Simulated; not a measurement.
## Molecular dynamics of ZrBr₂F₂ (part 2 of 2)

The same run, continued: ZrBr₂F₂, SMILES [F][Zr]([F])([Br])[Br]; RKS r2SCAN-d3bj/def2-SVP. The geometry comes from this level: PBE0-D4/def2-TZVP.

Geometry of the input (Å):
```
F  0.1808  -0.6172  1.8469
Zr 0.0901  -0.1039  0.0410
F  1.3540  -1.0993  -0.9310
Br -2.1863  -0.5706  -0.8394
Br 0.6115  2.3174  -0.1590
```

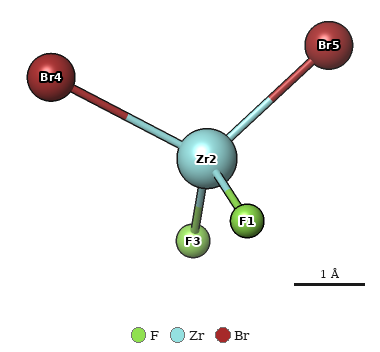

Figure 1. The geometry at step 31 of the log (ball-and-stick view, seen at a tilt; atoms are numbered from 1 in the order of the input).

## Trajectory as extended XYZ, continued
```
5
Properties=species:S:1:pos:R:3:forces:R:3 step=11 time_fs=5.5 energy=-146792.71574 temperature=393.0
F     0.1943   -0.5647    1.8234    0.0993  -0.4575   1.5702
Zr    0.0975   -0.0970    0.0483   -0.3958   0.0555  -1.7220
F     1.3682   -1.0888   -0.9431    0.0078  -0.0074   0.0659
Br   -2.2025   -0.5822   -0.8463    0.2074   0.0410   0.1112
Br    0.6099    2.3068   -0.1499    0.0813   0.3684  -0.0253
5
Properties=species:S:1:pos:R:3:forces:R:3 step=13 time_fs=6.5 energy=-146792.70491 temperature=350.4
F     0.1964   -0.5556    1.8217    0.1106  -0.5001   1.7257
Zr    0.0987   -0.0962    0.0491   -0.4695   0.0457  -1.9007
F     1.3706   -1.0843   -0.9446    0.0121  -0.0129   0.0716
Br   -2.2052   -0.5847   -0.8483    0.2566   0.0514   0.1338
Br    0.6088    2.3046   -0.1485    0.0902   0.4158  -0.0305
5
Properties=species:S:1:pos:R:3:forces:R:3 step=14 time_fs=7.0 energy=-146792.70012 temperature=364.9
F     0.1978   -0.5512    1.8211    0.1154  -0.5163   1.7850
Zr    0.0992   -0.0959    0.0492   -0.5068   0.0384  -1.9673
F     1.3717   -1.0819   -0.9455    0.0170  -0.0178   0.0716
Br   -2.2065   -0.5859   -0.8493    0.2799   0.0563   0.1442
Br    0.6082    2.3036   -0.1477    0.0945   0.4395  -0.0334
5
Properties=species:S:1:pos:R:3:forces:R:3 step=16 time_fs=8.0 energy=-146792.69241 temperature=325.3
F     0.2008   -0.5428    1.8205    0.1228  -0.5373   1.8608
Zr    0.1001   -0.0949    0.0490   -0.5812   0.0166  -2.0501
F     1.3736   -1.0769   -0.9475    0.0319  -0.0314   0.0661
Br   -2.2094   -0.5885   -0.8510    0.3237   0.0659   0.1632
Br    0.6068    2.3016   -0.1463    0.1028   0.4862  -0.0400
5
Properties=species:S:1:pos:R:3:forces:R:3 step=17 time_fs=8.5 energy=-146792.68948 temperature=331.6
F     0.2023   -0.5387    1.8206    0.1254  -0.5428   1.8797
Zr    0.1005   -0.0944    0.0488   -0.6169   0.0021  -2.0696
F     1.3743   -1.0745   -0.9483    0.0408  -0.0387   0.0618
Br   -2.2108   -0.5899   -0.8519    0.3439   0.0705   0.1718
Br    0.6061    2.3008   -0.1455    0.1068   0.5090  -0.0437
5
Properties=species:S:1:pos:R:3:forces:R:3 step=19 time_fs=9.5 energy=-146792.68496 temperature=325.4
F     0.2054   -0.5306    1.8217    0.1288  -0.5453   1.8851
Zr    0.1010   -0.0930    0.0485   -0.6826  -0.0446  -2.0765
F     1.3746   -1.0704   -0.9505    0.0566  -0.0497   0.0553
Br   -2.2132   -0.5926   -0.8535    0.3811   0.0801   0.1881
Br    0.6041    2.2992   -0.1438    0.1162   0.5595  -0.0519
5
Properties=species:S:1:pos:R:3:forces:R:3 step=20 time_fs=10.0 energy=-146792.68304 temperature=314.4
F     0.2070   -0.5267    1.8224    0.1299  -0.5444   1.8798
Zr    0.1012   -0.0921    0.0483   -0.7077  -0.0757  -2.0759
F     1.3745   -1.0686   -0.9519    0.0587  -0.0501   0.0565
Br   -2.2143   -0.5940   -0.8542    0.3980   0.0849   0.1958
Br    0.6031    2.2985   -0.1431    0.1210   0.5854  -0.0561
5
Properties=species:S:1:pos:R:3:forces:R:3 step=21 time_fs=10.5 energy=-146792.68158 temperature=316.2
F     0.2088   -0.5229    1.8232    0.1305  -0.5414   1.8653
Zr    0.1014   -0.0913    0.0480   -0.7301  -0.1088  -2.0677
F     1.3743   -1.0671   -0.9534    0.0590  -0.0489   0.0591
Br   -2.2154   -0.5955   -0.8549    0.4152   0.0900   0.2035
Br    0.6020    2.2979   -0.1423    0.1253   0.6091  -0.0602
5
Properties=species:S:1:pos:R:3:forces:R:3 step=23 time_fs=11.5 energy=-146792.67941 temperature=350.8
F     0.2127   -0.5150    1.8255    0.1311  -0.5314   1.8173
Zr    0.1019   -0.0899    0.0476   -0.7775  -0.1691  -2.0339
F     1.3736   -1.0638   -0.9574    0.0610  -0.0474   0.0642
Br   -2.2179   -0.5984   -0.8564    0.4533   0.1006   0.2206
Br    0.5997    2.2971   -0.1409    0.1321   0.6473  -0.0682
5
Properties=species:S:1:pos:R:3:forces:R:3 step=24 time_fs=12.0 energy=-146792.67787 temperature=376.8
F     0.2148   -0.5108    1.8266    0.1316  -0.5277   1.7983
Zr    0.1022   -0.0891    0.0475   -0.7912  -0.2047  -2.0317
F     1.3732   -1.0625   -0.9599    0.0518  -0.0386   0.0754
Br   -2.2192   -0.5998   -0.8570    0.4727   0.1061   0.2299
Br    0.5984    2.2969   -0.1403    0.1352   0.6649  -0.0719
5
Properties=species:S:1:pos:R:3:forces:R:3 step=26 time_fs=13.0 energy=-146792.67605 temperature=342.2
F     0.2196   -0.5025    1.8295    0.1305  -0.5142   1.7364
Zr    0.1026   -0.0877    0.0473   -0.7947  -0.2911  -2.0124
F     1.3732   -1.0604   -0.9651    0.0174  -0.0091   0.1092
Br   -2.2214   -0.6026   -0.8579    0.5066   0.1162   0.2463
Br    0.5958    2.2963   -0.1394    0.1403   0.6982  -0.0795
5
Properties=species:S:1:pos:R:3:forces:R:3 step=27 time_fs=13.5 energy=-146792.67556 temperature=339.0
F     0.2221   -0.4982    1.8310    0.1291  -0.5064   1.7003
Zr    0.1027   -0.0871    0.0470   -0.7845  -0.3354  -2.0000
F     1.3737   -1.0594   -0.9676   -0.0062   0.0098   0.1302
Br   -2.2223   -0.6040   -0.8582    0.5197   0.1203   0.2528
Br    0.5946    2.2962   -0.1389    0.1418   0.7117  -0.0832
5
Properties=species:S:1:pos:R:3:forces:R:3 step=29 time_fs=14.5 energy=-146792.67669 temperature=300.1
F     0.2271   -0.4895    1.8345    0.1230  -0.4842   1.5981
Zr    0.1024   -0.0859    0.0463   -0.7419  -0.4225  -1.9447
F     1.3751   -1.0576   -0.9723   -0.0599   0.0512   0.1753
Br   -2.2237   -0.6064   -0.8585    0.5364   0.1260   0.2617
Br    0.5922    2.2961   -0.1383    0.1425   0.7295  -0.0904
5
Properties=species:S:1:pos:R:3:forces:R:3 step=30 time_fs=15.0 energy=-146792.67732 temperature=296.6
F     0.2295   -0.4852    1.8362    0.1194  -0.4732   1.5468
Zr    0.1022   -0.0854    0.0459   -0.7118  -0.4656  -1.9204
F     1.3760   -1.0570   -0.9746   -0.0923   0.0758   0.2019
Br   -2.2242   -0.6075   -0.8586    0.5427   0.1284   0.2653
Br    0.5910    2.2963   -0.1383    0.1420   0.7346  -0.0936
5
Properties=species:S:1:pos:R:3:forces:R:3 step=31 time_fs=15.5 energy=-146792.67769 temperature=297.1
F     0.2319   -0.4809    1.8379    0.1157  -0.4620   1.4943
Zr    0.1022   -0.0848    0.0455   -0.6830  -0.5117  -1.8944
F     1.3769   -1.0564   -0.9770   -0.1241   0.1004   0.2282
Br   -2.2247   -0.6086   -0.8586    0.5494   0.1309   0.2690
Br    0.5898    2.2964   -0.1383    0.1421   0.7423  -0.0971
5
Properties=species:S:1:pos:R:3:forces:R:3 step=33 time_fs=16.5 energy=-146792.67854 temperature=250.8
F     0.2362   -0.4727    1.8420    0.1059  -0.4346   1.3661
Zr    0.1020   -0.0834    0.0447   -0.6225  -0.6192  -1.8210
F     1.3787   -1.0559   -0.9815   -0.1909   0.1528   0.2830
Br   -2.2257   -0.6107   -0.8588    0.5638   0.1368   0.2764
Br    0.5876    2.2963   -0.1383    0.1438   0.7642  -0.1045
5
Properties=species:S:1:pos:R:3:forces:R:3 step=34 time_fs=17.0 energy=-146792.67917 temperature=253.7
F     0.2385   -0.4690    1.8443    0.1003  -0.4195   1.2933
Zr    0.1020   -0.0829    0.0443   -0.5939  -0.6686  -1.7735
F     1.3798   -1.0553   -0.9837   -0.2219   0.1763   0.3080
Br   -2.2263   -0.6116   -0.8586    0.5715   0.1394   0.2799
Br    0.5866    2.2961   -0.1383    0.1441   0.7725  -0.1078
5
Properties=species:S:1:pos:R:3:forces:R:3 step=36 time_fs=18.0 energy=-146792.68245 temperature=234.1
F     0.2442   -0.4630    1.8499    0.0846  -0.3811   1.1045
Zr    0.1018   -0.0823    0.0435   -0.5386  -0.7559  -1.6230
F     1.3816   -1.0540   -0.9876   -0.2728   0.2139   0.3470
Br   -2.2273   -0.6130   -0.8586    0.5841   0.1434   0.2855
Br    0.5849    2.2960   -0.1383    0.1427   0.7797  -0.1139
5
Properties=species:S:1:pos:R:3:forces:R:3 step=37 time_fs=18.5 energy=-146792.68450 temperature=223.7
F     0.2472   -0.4602    1.8531    0.0748  -0.3592   0.9953
Zr    0.1015   -0.0820    0.0431   -0.5105  -0.7971  -1.5286
F     1.3824   -1.0533   -0.9890   -0.2950   0.2300   0.3626
Br   -2.2278   -0.6137   -0.8586    0.5891   0.1450   0.2876
Br    0.5841    2.2960   -0.1382    0.1415   0.7812  -0.1170
5
Properties=species:S:1:pos:R:3:forces:R:3 step=39 time_fs=19.5 energy=-146792.68756 temperature=248.0
F     0.2527   -0.4547    1.8600    0.0531  -0.3128   0.7619
Zr    0.1011   -0.0810    0.0422   -0.4505  -0.8883  -1.3270
F     1.3846   -1.0516   -0.9916   -0.3439   0.2656   0.3966
Br   -2.2290   -0.6150   -0.8585    0.6019   0.1494   0.2920
Br    0.5828    2.2963   -0.1375    0.1395   0.7862  -0.1234
5
Properties=species:S:1:pos:R:3:forces:R:3 step=40 time_fs=20.0 energy=-146792.68863 temperature=261.6
F     0.2551   -0.4518    1.8637    0.0420  -0.2904   0.6447
Zr    0.1009   -0.0804    0.0417   -0.4222  -0.9288  -1.2235
F     1.3858   -1.0506   -0.9928   -0.3661   0.2812   0.4117
Br   -2.2296   -0.6158   -0.8581    0.6083   0.1516   0.2936
Br    0.5822    2.2967   -0.1370    0.1379   0.7863  -0.1266
5
Properties=species:S:1:pos:R:3:forces:R:3 step=41 time_fs=20.5 energy=-146792.68985 temperature=255.5
F     0.2575   -0.4488    1.8672    0.0310  -0.2686   0.5281
Zr    0.1007   -0.0799    0.0412   -0.4048  -0.9581  -1.1102
F     1.3864   -1.0495   -0.9935   -0.3766   0.2884   0.4173
Br   -2.2303   -0.6166   -0.8576    0.6142   0.1537   0.2947
Br    0.5816    2.2972   -0.1365    0.1362   0.7846  -0.1299
5
Properties=species:S:1:pos:R:3:forces:R:3 step=43 time_fs=21.5 energy=-146792.69119 temperature=227.9
F     0.2617   -0.4427    1.8738    0.0112  -0.2332   0.3258
Zr    0.1000   -0.0791    0.0403   -0.3725  -0.9978  -0.9117
F     1.3870   -1.0474   -0.9951   -0.3927   0.2985   0.4261
Br   -2.2317   -0.6182   -0.8560    0.6223   0.1567   0.2957
Br    0.5808    2.2982   -0.1354    0.1317   0.7757  -0.1358
5
Properties=species:S:1:pos:R:3:forces:R:3 step=44 time_fs=22.0 energy=-146792.69164 temperature=241.7
F     0.2635   -0.4396    1.8773    0.0009  -0.2156   0.2207
Zr    0.0997   -0.0788    0.0398   -0.3582  -1.0131  -0.8045
F     1.3872   -1.0462   -0.9959   -0.3968   0.3003   0.4273
Br   -2.2323   -0.6188   -0.8553    0.6247   0.1578   0.2954
Br    0.5805    2.2987   -0.1347    0.1294   0.7707  -0.1389
5
Properties=species:S:1:pos:R:3:forces:R:3 step=46 time_fs=23.0 energy=-146792.69203 temperature=287.1
F     0.2673   -0.4331    1.8850   -0.0214  -0.1809   0.0005
Zr    0.0989   -0.0784    0.0387   -0.3301  -1.0330  -0.5700
F     1.3872   -1.0433   -0.9974   -0.3968   0.2965   0.4228
Br   -2.2332   -0.6201   -0.8535    0.6242   0.1583   0.2922
Br    0.5798    2.2995   -0.1329    0.1241   0.7590  -0.1456
5
Properties=species:S:1:pos:R:3:forces:R:3 step=47 time_fs=23.5 energy=-146792.69211 temperature=286.2
F     0.2692   -0.4300    1.8888   -0.0324  -0.1651  -0.1045
Zr    0.0983   -0.0783    0.0383   -0.3180  -1.0352  -0.4521
F     1.3868   -1.0416   -0.9980   -0.3911   0.2901   0.4160
Br   -2.2335   -0.6208   -0.8522    0.6203   0.1577   0.2892
Br    0.5793    2.2999   -0.1320    0.1212   0.7525  -0.1487
5
Properties=species:S:1:pos:R:3:forces:R:3 step=49 time_fs=24.5 energy=-146792.69162 temperature=290.5
F     0.2722   -0.4242    1.8964   -0.0525  -0.1369  -0.3035
Zr    0.0972   -0.0781    0.0376   -0.3192  -1.0203  -0.2131
F     1.3849   -1.0380   -0.9988   -0.3588   0.2630   0.3875
Br   -2.2342   -0.6226   -0.8499    0.6149   0.1571   0.2840
Br    0.5783    2.3008   -0.1300    0.1157   0.7371  -0.1549
5
Properties=species:S:1:pos:R:3:forces:R:3 step=50 time_fs=25.0 energy=-146792.69096 temperature=295.4
F     0.2731   -0.4215    1.9001   -0.0622  -0.1237  -0.4002
Zr    0.0965   -0.0780    0.0372   -0.3209  -1.0108  -0.0940
F     1.3837   -1.0364   -0.9990   -0.3407   0.2482   0.3715
Br   -2.2345   -0.6236   -0.8487    0.6107   0.1567   0.2806
Br    0.5778    2.3013   -0.1288    0.1130   0.7296  -0.1580
```

## Key numbers

| quantity | value |
| --- | --- |
| outcome | finished |
| mean temperature over the second half | 276 K |
| trajectory | 50 steps, 25 fs |
| ensemble | nvt_langevin |
| temperature in the input | 500 K |
| time step | 0.5 fs |
| potential energy (last step) | −146792.6910 eV |
| mean-field energy (last step) | −146792.6509 eV |
| dispersion energy (last step) | −0.0400 eV |
| SCF solution under orbital rotations (last step) | stable |
| largest force (length of the vector) (last step) | 1.065 eV/Å |
| dipole moment (last step) | 0.29 D |
| hardware | 4 threads of Intel Xeon @ 2.50GHz, 180 GiB of memory available, shared host |
| wall time | 6.2 min (CPU time 18 min) |
| peak memory | 0.25 GiB |

Warnings of the run: the dispersion correction has no parameters fitted for this combination and takes those fitted for r2SCAN with other terms. So short a trajectory is not equilibrated. The logged temperature at the start can lie below the typed one, since it is counted over all degrees of freedom. The mean temperature stays far from the 500 K of the thermostat over the second half: the run isn't equilibrated.
